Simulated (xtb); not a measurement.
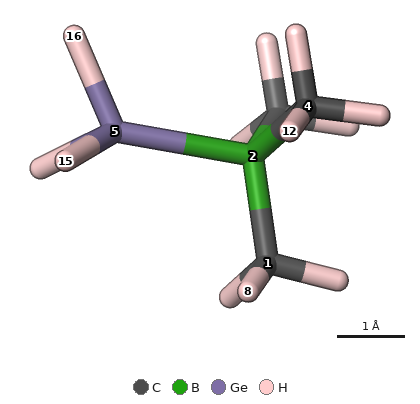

The structure as given in the input (stick view, seen at a tilt; atoms are numbered from 1 in the order of the input). Sticks mark near contacts.

## Run report: C3H12BGe (charge −1), geometry relaxation (part 1 of 3)

System: C3H12BGe, charge −1.
Method: GFN1-xTB (xtb 6.7.1).

The run did not end well. The geometry comes from this level: GFN2-xTB.

**The program's output**
```
* xtb version 6.7.1
   ID    Z sym.   atoms
    1    6 C      1, 3, 4
    2    5 B      2
    3   32 Ge     5
    4    1 H      6-17

           -------------------------------------------------
          |                Calculation Setup                |
           -------------------------------------------------

          program call               : xtb geom.xyz --chrg -1 --ohess vtight --gfn1
          coordinate file            : geom.xyz
          omp threads                :                     1

########################################################################
[WARNING] Please study the warnings concerning your input carefully
-1- prog_main_parseArguments: The use of '--gfn1' is discouraged, please use '--gfn 1' next time
########################################################################

           -------------------------------------------------
          |                 G F N 1 - x T B                 |
           -------------------------------------------------

      * Hamiltonian:
        H0-scaling (s, p, d)           1.850000    2.250000    2.000000
        zeta-weighting                 0.000000
      * Dispersion:
        s8                             2.400000
        a1                             0.630000
        a2                             5.000000
        s9                             0.000000
      * Repulsion:
        kExp                           1.500000
        rExp                           1.000000
      * Coulomb:
        alpha                          2.000000
        third order                    atomic
        anisotropic                    false
      * Halogen bond correction:
        rad-scale                      1.300000
        damping                        0.440000

          ...................................................
          :                      SETUP                      :
          :.................................................:
          :  # basis functions                  50          :
          :  # atomic orbitals                  49          :
          :  # shells                           35          :
          :  # electrons                        32          :
          :  # halogen bonds                     0          :
          :  max. iterations                   250          :
          :  Hamiltonian                  GFN1-xTB          :
          :  restarted?                      false          :
          :  GBSA solvation                  false          :
          :  PC potential                    false          :
          :  electronic temp.          300.0000000     K    :
          :  accuracy                    1.0000000          :
          :  -> integral cutoff          0.2500000E+02      :
          :  -> integral neglect         0.1000000E-07      :
          :  -> SCF convergence          0.1000000E-05 Eh   :
          :  -> wf. convergence          0.2000000E-04 e    :
          :  Broyden damping             0.4000000          :
          :  net charge                         -1          :
          :  unpaired electrons                  0          :
          ...................................................

 iter      E             dE          RMSdq      gap      omega  full diag
   1    -16.2349046 -0.162349E+02  0.755E+00    6.31       0.0  T
   2    -16.3379126 -0.103008E+00  0.452E+00    5.03       1.0  T
   3    -16.2872682  0.506444E-01  0.198E+00    6.60       1.0  T
   4    -16.3669923 -0.797241E-01  0.250E-01    5.74       1.0  T
   5    -16.3673176 -0.325362E-03  0.707E-02    5.73       1.0  T
   6    -16.3673948 -0.771427E-04  0.358E-02    5.77       1.0  T
   7    -16.3673929  0.186195E-05  0.184E-02    5.76       1.3  T
   8    -16.3673976 -0.472856E-05  0.120E-02    5.77       2.0  T
   9    -16.3673981 -0.473729E-06  0.900E-03    5.77       2.7  T
  10    -16.3673997 -0.161672E-05  0.172E-03    5.77      14.1  T
  11    -16.3673998 -0.434329E-07  0.265E-04    5.77      91.4  T
  12    -16.3673998 -0.608487E-09  0.657E-05    5.77     369.3  T
  13    -16.3673998 -0.341984E-10  0.798E-06    5.77    3039.1  T

   *** convergence criteria satisfied after 13 iterations ***

         #    Occupation            Energy/Eh            Energy/eV
      -------------------------------------------------------------
         1        2.0000           -0.4621586             -12.5760
       ...           ...                  ...                  ...
        10        2.0000           -0.3369805              -9.1697
        11        2.0000           -0.3271289              -8.9016
        12        2.0000           -0.3058290              -8.3220
        13        2.0000           -0.3057879              -8.3209
        14        2.0000           -0.2644210              -7.1953
        15        2.0000           -0.2643255              -7.1927
        16        2.0000           -0.2517197              -6.8496 (HOMO)
        17                         -0.0395399              -1.0759 (LUMO)
        18                         -0.0394262              -1.0728
        19                         -0.0049251              -0.1340
        20                          0.0020749               0.0565
        21                          0.0021284               0.0579
       ...                                ...                  ...
        49                          0.7601574              20.6849
      -------------------------------------------------------------
                  HL-Gap            0.2121798 Eh            5.7737 eV
             Fermi-level           -0.1456298 Eh           -3.9628 eV

 SCC (total)                   0 d,  0 h,  0 min,  0.012 sec
 SCC setup                      ...        0 min,  0.000 sec (  0.621%)
 Dispersion                     ...        0 min,  0.000 sec (  0.338%)
 classical contributions        ...        0 min,  0.000 sec (  0.166%)
 integral evaluation            ...        0 min,  0.003 sec ( 24.285%)
 iterations                     ...        0 min,  0.003 sec ( 26.582%)
 molecular gradient             ...        0 min,  0.006 sec ( 47.187%)
 printout                       ...        0 min,  0.000 sec (  0.775%)

         :::::::::::::::::::::::::::::::::::::::::::::::::::::
         ::                     SUMMARY                     ::
         :::::::::::::::::::::::::::::::::::::::::::::::::::::
         :: total energy             -16.179211994558 Eh    ::
         :: gradient norm              0.058352391794 Eh/a0 ::
         :: HOMO-LUMO gap              5.773706118792 eV    ::
         ::.................................................::
         :: SCC energy               -16.367399757309 Eh    ::
         :: -> electrostatic           0.085567830549 Eh    ::
         :: repulsion energy           0.194577295652 Eh    ::
         :: dispersion energy         -0.006389532901 Eh    ::
         :: halogen bond corr.         0.000000000000 Eh    ::
         :: add. restraining           0.000000000000 Eh    ::
         :: total charge              -1.000000000000 e     ::
         :::::::::::::::::::::::::::::::::::::::::::::::::::::

      -----------------------------------------------------------
     |                   =====================                   |
     |                        A N C O P T                        |
     |                   =====================                   |
     |               Approximate Normal Coordinate               |
     |                Rational Function Optimizer                |
      -----------------------------------------------------------
      -----------------------------------------------------------
     |                   =====================                   |
     |                        A N C O P T                        |
     |                   =====================                   |
     |               Approximate Normal Coordinate               |
     |                Rational Function Optimizer                |
      -----------------------------------------------------------

          ...................................................
          :                      SETUP                      :
          :.................................................:
          :   optimization level         verytight          :
          :   max. optcycles                   340          :
          :   ANC micro-cycles                  20          :
          :   degrees of freedom                45          :
          :.................................................:
          :   RF solver                   davidson          :
          :   write xtbopt.log                true          :
          :   linear?                        false          :
          :   energy convergence         0.1000000E-06 Eh   :
          :   grad. convergence          0.2000000E-03 Eh/α :
          :   maxmium RF displ.          1.0000000          :
          :   Hlow (freq-cutoff)         0.1000000E-01      :
          :   Hmax (freq-cutoff)         5.0000000          :
          :   S6 in model hess.         20.0000000          :
          ...................................................

generating ANC from exact Hessian ...
Using Lindh-Hessian (1995)
 Shifting diagonal of input Hessian by    1.0251340969187863E-002
 Lowest  eigenvalues of input Hessian
    0.010000    0.000000    0.000000    0.000000    0.000000    0.000000
    0.000000    0.011099    0.011103    0.013973    0.013976    0.014258
    0.014652    0.014842    0.014844    0.015984    0.015985    0.018030
 Highest eigenvalues
    1.056909    1.057020    1.057653    1.063674    1.072496    1.072611

........................................................................
.............................. CYCLE    1 ..............................
........................................................................

 iter      E             dE          RMSdq      gap      omega  full diag
   1    -16.3673998 -0.163674E+02  0.345E-07    5.77       0.0  T
   2    -16.3673998 -0.426326E-13  0.284E-07    5.77   85418.3  T
   3    -16.3673998  0.000000E+00  0.224E-07    5.77  100000.0  T
     SCC iter.                  ...        0 min,  0.001 sec
     gradient                   ...        0 min,  0.006 sec
 * total energy  :   -16.1792120 Eh     change       -0.5044853E-12 Eh
   gradient norm :     0.0583527 Eh/α   predicted     0.0000000E+00 (-100.00%)
   displ. norm   :     0.3351890 α      lambda       -0.1124791E-01
   maximum displ.:     0.2584847 α      in ANC's #14, #6, #36, ...

........................................................................
.............................. CYCLE    2 ..............................
........................................................................

 iter      E             dE          RMSdq      gap      omega  full diag
   1    -16.3725968 -0.163726E+02  0.277E-01    5.55       0.0  T
   2    -16.3736424 -0.104566E-02  0.184E-01    5.34       1.0  T
   3    -16.3738883 -0.245883E-03  0.165E-01    5.43       1.0  T
   4    -16.3745155 -0.627183E-03  0.134E-01    5.43       1.0  T
   5    -16.3757544 -0.123884E-02  0.198E-01    5.45       1.0  T
   6    -16.3735235  0.223081E-02  0.207E-01    5.32       1.0  T
   7    -16.3740958 -0.572298E-03  0.135E-01    5.39       1.0  T
   8    -16.3754093 -0.131346E-02  0.180E-01    5.42       1.0  T
   9    -16.3951411 -0.197318E-01  0.683E-01    4.80       1.0  T
  10    -16.4599694 -0.648283E-01  0.127E+00    4.09       1.0  T
  11    -16.4793384 -0.193689E-01  0.138E+00    3.95       1.0  T
  12    -16.6076447 -0.128306E+00  0.192E+00    3.34       1.0  T
  13    -16.5488663  0.587785E-01  0.171E+00    3.58       1.0  T
  14    -16.8467596 -0.297893E+00  0.256E+00    2.68       1.0  T
  15    -16.5464180  0.300342E+00  0.170E+00    3.60       1.0  T
  16    -16.9341993 -0.387781E+00  0.274E+00    2.50       1.0  T
  17    -16.6394835  0.294716E+00  0.202E+00    3.24       1.0  T
  18    -16.8914183 -0.251935E+00  0.265E+00    2.58       1.0  T
  19    -16.7755612  0.115857E+00  0.239E+00    2.85       1.0  T
  20    -16.8657869 -0.902257E-01  0.260E+00    2.64       1.0  T
  21    -16.8521687  0.136182E-01  0.257E+00    2.67       1.0  T
  22    -16.8664120 -0.142433E-01  0.260E+00    2.64       1.0  T
  23    -16.8533439  0.130681E-01  0.257E+00    2.66       1.0  T
  24    -16.8334801  0.198638E-01  0.253E+00    2.70       1.0  T
  25    -16.6749453  0.158535E+00  0.214E+00    3.03       1.0  T
  26    -16.5173865  0.157559E+00  0.160E+00    3.53       1.0  T
  27    -16.4205225  0.968640E-01  0.104E+00    4.12       1.0  T
  28    -16.3795007  0.410218E-01  0.545E-01    4.79       1.0  T
  29    -16.3723684  0.713231E-02  0.326E-01    5.21       1.0  T
  30    -16.3708162  0.155226E-02  0.342E-01    5.14       1.0  T
  31    -16.3552163  0.155998E-01  0.117E+00    4.65       1.0  T
  32    -16.3643773 -0.916101E-02  0.691E-01    4.88       1.0  T
  33    -16.3205702  0.438072E-01  0.206E+00    4.15       1.0  T
  34    -16.3232918 -0.272164E-02  0.181E+00    4.21       1.0  T
  35    -16.1912968  0.131995E+00  0.456E+00    2.31       1.0  T
  36    -55.3129851 -0.391217E+02  0.236E+01    1.43       1.0  T
  37    -49.1238676  0.618912E+01  0.225E+01    1.49       1.0  T
  38   -165.2552890 -0.116131E+03  0.268E+01    0.79       1.0  T
  39    -29.9297320  0.135326E+03  0.168E+01    0.32       1.0  T
  40   -159.3625021 -0.129433E+03  0.355E+01    1.25       1.0  T
  41   -165.9098387 -0.654734E+01  0.461E+01    2.08       1.0  T
  42   -161.3283434  0.458150E+01  0.592E+01    3.67       1.0  T
  43   -158.0374394  0.329090E+01  0.738E+01    1.15       1.0  T
  44   -158.0421028 -0.466340E-02  0.737E+01    1.15       1.0  T
  45   -158.2826250 -0.240522E+00  0.652E+01    1.31       1.0  T
  46   -156.2207611  0.206186E+01  0.769E+01    0.17       1.0  T
  47   -153.6602242  0.256054E+01  0.108E+02    0.01       1.0  T
  48   -157.8685196 -0.420830E+01  0.511E+01    0.87       1.0  T
  49   -155.8269267  0.204159E+01  0.713E+01    0.18       1.0  T
  50   -153.5675322  0.225939E+01  0.100E+02    0.06       1.0  T
  51   -153.7795491 -0.212017E+00  0.868E+01    0.09       1.0  T
  52   -156.0060689 -0.222652E+01  0.570E+01    0.40       1.0  T
  53   -154.0957092  0.191036E+01  0.759E+01    0.04       1.0  T
  54   -154.3553387 -0.259629E+00  0.735E+01    0.07       1.0  T
  55   -155.5218413 -0.116650E+01  0.480E+01    0.22       1.0  T
  56   -164.0652577 -0.854342E+01  0.294E+01    1.32       1.0  T
  57   -155.3434674  0.872179E+01  0.641E+01    0.32       1.0  T
  58   -152.5070043  0.283646E+01  0.130E+02    0.01       1.0  T
  59   -151.7707646  0.736240E+00  0.121E+02    0.01       1.0  T
  60   -150.1120311  0.165873E+01  0.149E+02    0.01       1.0  T
  61   -142.0559277  0.805610E+01  0.132E+02    0.09       1.0  T
  62   -136.9037971  0.515213E+01  0.131E+02    0.16       1.0  T
  63   -136.1239773  0.779820E+00  0.118E+02    0.13       1.0  T
  64   -136.1093097  0.146676E-01  0.107E+02    0.11       1.0  T
  65   -136.5217920 -0.412482E+00  0.106E+02    0.40       1.0  T
  66   -152.1584295 -0.156366E+02  0.946E+01    0.12       1.0  T
  67   -136.5755640  0.155829E+02  0.968E+01    0.26       1.0  T
  68   -136.7415190 -0.165955E+00  0.927E+01    0.41       1.0  T
  69   -138.9198462 -0.217833E+01  0.867E+01    0.05       1.0  T
  70   -136.8618543  0.205799E+01  0.844E+01    0.32       1.0  T
  71   -154.1374561 -0.172756E+02  0.686E+01    0.06       1.0  T
  72   -140.2274269  0.139100E+02  0.861E+01    0.01       1.0  T
  73   -153.0475791 -0.128202E+02  0.603E+01    0.02       1.0  T
  74   -133.4371475  0.196104E+02  0.511E+01    0.42       1.0  T
  75   -148.0870107 -0.146499E+02  0.379E+01    0.91       1.0  T
  76   -166.6998821 -0.186129E+02  0.386E+01    0.28       1.0  T
  77   -153.5020996  0.131978E+02  0.898E+01    0.01       1.0  T
  78   -152.0367138  0.146539E+01  0.117E+02    0.04       1.0  T
  79   -142.4711412  0.956557E+01  0.131E+02    0.20       1.0  T
  80   -140.4542142  0.201693E+01  0.111E+02    0.03       1.0  T
  81   -136.4817846  0.397243E+01  0.120E+02    0.66       1.0  T
  82   -136.3119656  0.169819E+00  0.123E+02    0.29       1.0  T
  83   -136.4137625 -0.101797E+00  0.122E+02    0.53       1.0  T
  84   -136.6023411 -0.188579E+00  0.117E+02    0.53       1.0  T
  85   -151.4831011 -0.148808E+02  0.109E+02    0.01       1.0  T
  86   -151.3701817  0.112919E+00  0.112E+02    0.01       1.0  T
  87   -151.0195699  0.350612E+00  0.114E+02    0.01       1.0  T
  88   -150.8003397  0.219230E+00  0.114E+02    0.01       1.0  T
  89   -151.5727516 -0.772412E+00  0.109E+02    0.04       1.0  T
  90   -151.9357112 -0.362960E+00  0.966E+01    0.05       1.0  T
  91   -153.8782640 -0.194255E+01  0.828E+01    0.29       1.0  T
  92   -153.9960411 -0.117777E+00  0.808E+01    0.51       1.0  T
  93   -154.1558964 -0.159855E+00  0.734E+01    0.84       1.0  T
  94   -153.9924316  0.163465E+00  0.611E+01    0.75       1.0  T
  95   -152.5321521  0.146028E+01  0.450E+01    0.40       1.0  T
  96   -132.6881591  0.198440E+02  0.335E+01    1.63       1.0  T
  97   -151.0248012 -0.183366E+02  0.404E+01    0.51       1.0  T
  98    -11.5074516  0.139517E+03  0.236E+01    0.11       1.0  T
  99   -154.4525130 -0.142945E+03  0.746E+01    1.15       1.0  T
 100   -154.4183348  0.341783E-01  0.717E+01    1.06       1.0  T
 101   -153.6940231  0.724312E+00  0.548E+01    0.43       1.0  T
 102   -124.7899348  0.289041E+02  0.312E+01    1.78       1.0  T
 103   -149.7364475 -0.249465E+02  0.378E+01    0.83       1.0  T
 104    -44.5583270  0.105178E+03  0.129E+01    0.85       1.0  T
 105   -154.2910858 -0.109733E+03  0.670E+01    0.92       1.0  T
 106   -150.3311356  0.395995E+01  0.390E+01    0.76       1.0  T
 107    -13.0719690  0.137259E+03  0.910E+00    0.00       1.0  T
 108    -20.2149559 -0.714299E+01  0.895E+00    4.48       1.0  T
 109   -154.1057071 -0.133891E+03  0.648E+01    0.94       1.0  T
 110   -149.0817059  0.502400E+01  0.373E+01    1.01       1.0  T
 111    -57.3888374  0.916929E+02  0.237E+01    1.02       1.0  T
 112   -151.0068795 -0.936180E+02  0.409E+01    0.45       1.0  T
 113   -134.0403951  0.169665E+02  0.322E+01    1.77       1.0  T
 114   -137.2969122 -0.325652E+01  0.328E+01    1.76       1.0  T
 115   -146.9711658 -0.967425E+01  0.357E+01    1.32       1.0  T
 116   -146.7119113  0.259255E+00  0.356E+01    1.37       1.0  T
 117   -151.0954900 -0.438358E+01  0.433E+01    0.21       1.0  T
 118   -149.8240302  0.127146E+01  0.395E+01    0.79       1.0  T
 119   -149.4202558  0.403774E+00  0.392E+01    0.95       1.0  T
 120   -145.3786959  0.404156E+01  0.376E+01    1.59       1.0  T
 121   -143.0369519  0.234174E+01  0.383E+01    1.63       1.0  T
 122    -17.1152555  0.125922E+03  0.334E+01    8.36       1.0  T
 123   -153.8201278 -0.136705E+03  0.194E+01    0.79       1.0  T
 124   -150.2192618  0.360087E+01  0.427E+01    0.81       1.0  T
 125    -14.1330777  0.136086E+03  0.198E+01    1.09       1.0  T
 126   -143.8724547 -0.129739E+03  0.406E+01    1.65       1.0  T
```

Cost: the xtb run behind this (17 atoms in its input) lasted 0.27 s of wall time on one thread of Intel Xeon 6975P-C (Granite Rapids). Launch command: `xtb geom.xyz --chrg -1 --ohess vtight --gfn1 | tee out.txt`. The host was shared, so the time is rough.
